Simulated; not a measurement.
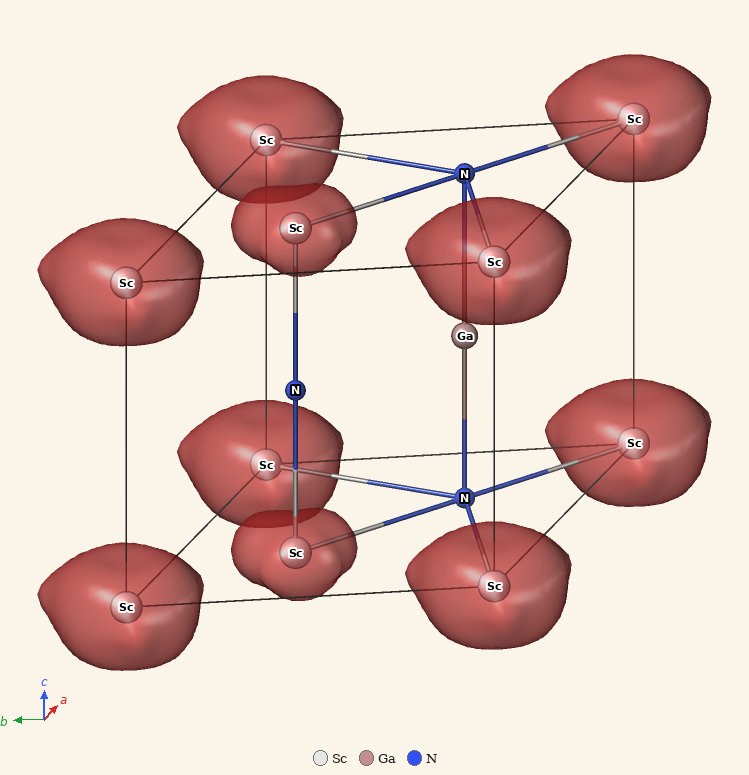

Figure. Sc$_{2}$GaN$_{2}$. Isosurface of the spin density at −0.08 e/Å³ (red), seen at an oblique angle. Sticks mark near contacts.

Space group P-6m2; a structure generated by program, which may or may not match a known phase; spin-polarised.

Level of theory: DFT PBE, scalar-relativistic, plane waves, PAW.

The density is the valence pseudo-density of a PAW calculation; it isn't the true density close to the nuclei.

```
Sc Ga N
1.0
     4.40806    0.00000    0.00000
    -2.20403    3.81750    0.00000
     0.00000    0.00000    4.23439
Sc Ga N
2 1 2
Direct
  0.33333 0.66667 0.00000
  0.00000 0.00000 0.00000
  0.66667 0.33333 0.50000
  0.66667 0.33333 0.00000
  0.33333 0.66667 0.50000
```

### Where is the spin, and how is it ordered?

The largest spin moments sit on Sc: −0.6 μB in one cell of 5 atoms, with smaller moments on other sites: Sc (up to −0.26 μB) and N (up to +0.06 μB): parallel main moments (a ferromagnetic arrangement) in this solution. The cell of the calculation (5 atoms) carries 1.4 μB of net spin moment.

Cost: the PBE cell relaxation behind this (5 atoms in its input) took 4.5 min of wall time on one thread of Intel Xeon Gold 6455B (Sapphire Rapids), with a peak memory of 0.68 GiB. The host was shared, so the time is rough. The program was a development build.
